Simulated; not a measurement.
# Elastic response of random alloy of the diamond Si-Ge line, x = 0.25 (64 atoms), part 3 of 3

Aim: relax random alloy of the diamond Si-Ge line, x = 0.25 (64 atoms), then change its volume and shape to read moduli from the stress.

Kohn-Sham DFT, PBE, PAW (set soft_2), plane waves.

The cell: 48 Si and 16 Ge. Sampling is at Γ alone.

So far. Step 11 (Compressed by 1 % along x): The relaxation converged after 2 steps, 0 eV below its start, with a largest force component of 0.015 eV/Å. Step 11 (Compressed by 1 % along x): Compressed by 1 % along x: the energy stands 0.0596 eV above that of the reference, at a pressure of 0.839 GPa.

## 12. Sheared by 2 % in xy

A shear of the relaxed cell gives the modulus that volume changes can't reach.

Contents of input.yaml:

```yaml
crystal:
  lattice:
    - [11.09432, 0.1117, -0.00034]
    - [0.11167, 11.09124, 0.00128]
    - [-0.00033, 0.00128, 11.09181]
  atoms:
    [... the 64 atom lines of step 4 ...]
kpoints:
  mp_grid: { grid: [1, 1, 1] }
hamiltonian:
  xc: pbe
scf:
  occupations: { method: fermi_dirac, width: 0.025 }
output:
  forces: true
  eigenvalues: true
  stress: true
relax:
  f_tol: 0.05
  max_steps: 70
```

Launch:

```console
$ dft run input.yaml --threads 4 --pin off --max-ram 8192MiB --backend cpu --events-out ev --progress --plain --runs-dir out
```

Numbers of over 12 decimals in the logs are rounded to 6 here.

The program printed:

```text
[...]
Crystal: 64 atoms, lattice volume = 1364.706 Å³
Basis set: ecut = 420 eV, 26711 PW (Γ), exchange–correlation on 150×150×150 points (8 copies of the dense FFT grid, shifted against one another)
Bands: 272, of which v1, the nominal top of the filled ones, is band 208 counted from 1 (207 counted from 0)
Symmetry: 1 space group operations
[...]
k-points: 1
[...]
SCF iter   1: F=—  HF=-99230.603816 eV  |F-HF|=—  |Δ(HF+E_count)|=         —  Δρ=1.86e-3  dr2=7.37e-2  ethr=1.77e-3  ⟨swp⟩=7.0  Hψ=1204  notcnv=0  defer=20
[...]
SCF iter   6: F=-99230.584049 eV  HF=-99230.584047 eV  |F-HF|=1.84e-6  |Δ(HF+E_count)|=   9.70e-5  Δρ=1.09e-5  dr2=1.30e-6  ethr=1.17e-8  ⟨swp⟩=17.0  Hψ=1449  notcnv=0
SCF 1 converged in 6 iterations: F = -99230.584049 eV  dr2 = 1.30e-6
[...]
relax step   1: F+E_penalty+E_count = -99230.58404857 eV  Δ(F+E_penalty+E_count) = +0.000e0 eV  max|allowed force component| = 1.763e-1 eV/Å  Δτ_max = 0.0000 Å  (6 SCF iters, dr2 threshold 6.25e-5 eV, accepted)
[...]
SCF iter   6: F=-99230.616843 eV  HF=-99230.616843 eV  |F-HF|=2.09e-8  |Δ(HF+E_count)|=   2.32e-7  Δρ=1.47e-6  dr2=4.87e-8  ethr=2.40e-11  ⟨swp⟩=12.0  Hψ=1222  notcnv=0
SCF 2 converged in 6 iterations: F = -99230.616843 eV  dr2 = 4.87e-8
[...]
relax step   2: F+E_penalty+E_count = -99230.61684321 eV  Δ(F+E_penalty+E_count) = -3.279e-2 eV  max|allowed force component| = 2.481e-2 eV/Å  Δτ_max = 0.0103 Å  (6 SCF iters, accepted)
SCF converged after 6 iterations
Free energy (F): -99230.616843 eV
[...]
Internal energy: -99230.616783 eV  (E = F + TS)
E sigma→0 (E₀):  -99230.616813 eV
Entropy (-TS):   -0.000060 eV (-0.001 meV/atom)
Fermi energy:    6.902749 eV
[...]
--- Forces (eV/Å), atoms counted from 1 ---
  atom   1  Si     0.00573411     0.00005337     0.01522442
  atom   2  Si     0.00341430    -0.00272988    -0.01386004
  atom   3  Si     0.00300759     0.00251623     0.01716070
  atom   4  Si    -0.00233237    -0.00186411    -0.02267425
  atom   5  Ge     0.00139851    -0.00084387     0.00746955
  atom   6  Si     0.00528872     0.00436443    -0.01532283
  atom   7  Si    -0.00139354    -0.00015554     0.02178458
  atom   8  Si    -0.00439799     0.00011140    -0.01671181
  atom   9  Ge    -0.00926970     0.00115109    -0.00265841
  atom  10  Ge     0.00977438    -0.00196685     0.00190507
  atom  11  Si    -0.00165974     0.00130800     0.01384041
  atom  12  Si     0.00026718    -0.00124510    -0.01678481
  atom  13  Ge     0.00369842     0.00905893     0.00138411
  atom  14  Si    -0.00024654     0.00364675    -0.02138554
[...]
atom  63  Si    -0.00278049    -0.00016058     0.02077492
  atom  64  Si    -0.00194392    -0.00245747    -0.02014730
  max |Σ_I F_I| component: 5.68e-6 eV/Å
--- Stress (GPa, compression-positive) ---
        0.002004      -1.518211       0.003607
       -1.518211       0.019353      -0.006781
        0.003607      -0.006781      -0.002398
  P = ⅓ Tr σ = 0.0063 GPa (0.063 kbar)
--- Band table (eV) ---
[...]
--- Relaxed structure (2 steps of the walk, 2 accepted, 0 SCFs on fresh bases) ---
  F+E_penalty+E_count = -99230.61684321 eV   max|allowed force component| = 2.481e-2 eV/Å
  atoms:
    - { symbol: Si, position: [0.999914, 0.00329605, 0.000611465] }
    - { symbol: Si, position: [0.123802, 0.128513, 0.122129] }
    - { symbol: Si, position: [0.00154164, 0.252971, 0.249016] }
    - { symbol: Si, position: [0.123796, 0.374650, 0.375136] }
[...]
- { symbol: Si, position: [0.871709, 0.872222, 0.626128] }
```

It took 18 s on 4 threads of Arm Neoverse V2, shared host; peak memory 1.4 GiB; 67 s of CPU time.

The relaxation converged after 2 steps, 0.0328 eV below its start, with a largest force component of 0.025 eV/Å.

Sheared by 2 % in xy: the energy stands 0.127 eV above that of the reference, at a pressure of 0.00632 GPa.

## 13. Pressure against volume

Atoms are relaxed at each volume, in the scaled cell.

| volume change (%) | volume (Å³/atom) | energy change (meV/atom) | pressure (GPa) | largest move on relaxing (Å) | bonds | gap (eV) |
| --- | --- | --- | --- | --- | --- | --- |
| -10 | 19.193 | 66.29 | 10.93 | 0.00 | 128 | 0.449 |
| -6 | 20.046 | 22.09 | 5.85 | 0.00 | 128 | 0.539 |
| -3 | 20.686 | 5.22 | 2.69 | 0.00 | 128 | 0.596 |
| +0 | 21.326 | 0.00 | -0.01 | - | 128 | 0.647 |
| +3 | 21.965 | 4.73 | -2.30 | 0.00 | 128 | 0.687 |
| +6 | 22.605 | 17.93 | -4.25 | 0.00 | 128 | 0.696 |

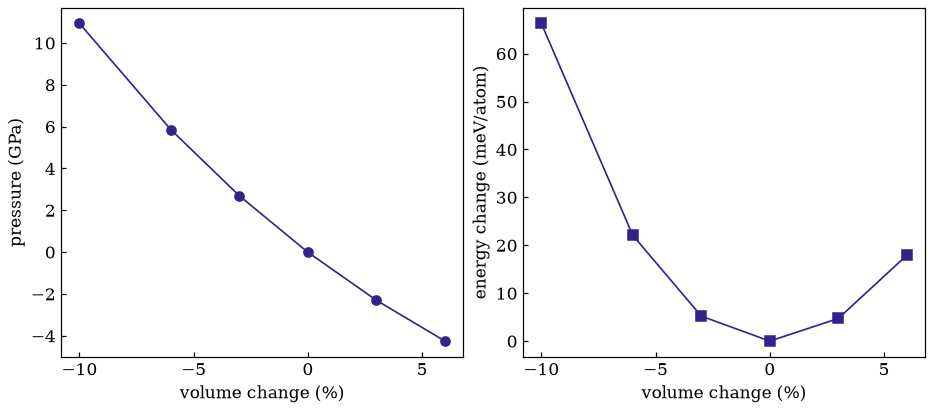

Pressure and energy against volume.

## 14. Uniaxial strain and shear

Stress (GPa, compression positive) less that of the relaxed cell, atoms relaxed:

| strain | xx | yy | zz | xy | energy change (meV/atom) |
| --- | --- | --- | --- | --- | --- |
| stretched by 1 % along x | -1.413 | -0.508 | -0.508 | 0.000 | 0.97 |
| compressed by 1 % along x | 1.437 | 0.553 | 0.553 | 0.000 | 0.93 |
| sheared by 2 % in xy | 0.021 | 0.021 | 0.002 | -1.516 | 1.99 |

## 15. Outcome

The bulk modulus, from the slope of pressure against ln V over the three points nearest the relaxed volume, is 83.2 GPa; a quadratic over all points gives a pressure derivative of about 4.6. The gap goes from 0.449 eV at the smallest volume to 0.696 eV at the largest, +1.6 eV per unit of ln V by a straight line, on the run's k-points. In the Cartesian axes of the cell, finite differences give C11 = 143, C12 = 53.0, C13 = 53.0 and C66 = 75.8 GPa (the shear of 2 % is the engineering strain, εxy = 0.01). The mean of C11, C12 and C13, which equals the bulk modulus in a cubic or isotropic solid, is 82.9 GPa: it agrees with the bulk modulus within 10 %.

Caveats: Strains are finite and relaxations stop at the force tolerance of the input, which can leave moduli too stiff; they are those of a static cell at zero temperature. Volumes are changed with the cell's shape held, so in an anisotropic solid the modulus lies over the one under free hydrostatic load. The program notes that the SCF threshold of the relaxations is loose for the stress. The host structure and its lattice constant were typed by rule, without a check against the phase diagram.

The DFT runs together took 3 min of wall time.

[Logs are printed without paths, hosts, clocks, repeated set-up lines and the standing remarks that a program may print on its own settings, such as how far it seeks lower states.]

[Hosts, paths, dates, database ids (printed as entryN), source tags and the programs' standing remarks are cut or masked in the printed files.]
